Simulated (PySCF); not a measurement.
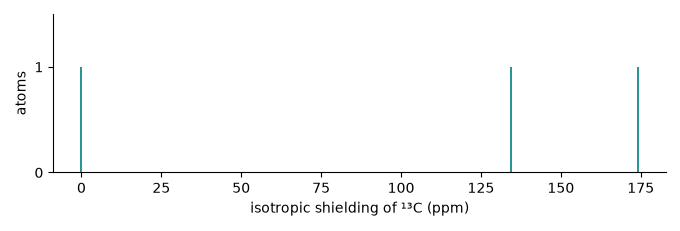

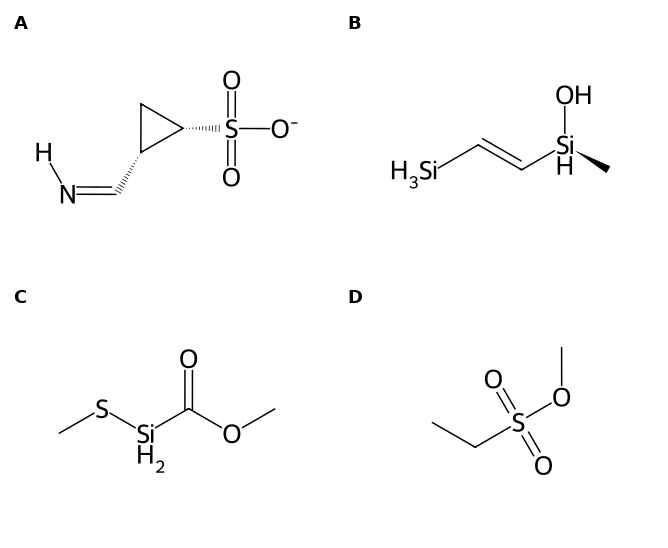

The sticks are computed shieldings of one of the molecules, for one fixed geometry (GFN2-xTB) with near-equal lines merged to their mean. Low shielding means a high chemical shift. Method: GIAO PBE0/pcSseg-1 NMR shielding, non-relativistic, gas phase (PySCF 2.14.0).

Match the spectrum to a structure.

C, `COC(=O)[SiH2]SC`. Its 3 C atoms give lines at −0.1, 134.4, 174.2 ppm.

The geometry is semi-empirical. Around Si such bond lengths and angles can be off by a tenth of an ångström or more and by several degrees, and values that hang on the shape move with them.

Time and hardware: 4 timed runs behind this (PBE0/pcSseg-1 NMR shielding; inputs of 15 to 16 atoms) took 18 to 39 s of wall time each, on one thread of Intel Xeon Platinum 8488C. The hosts were shared with other jobs, which can slow a run.
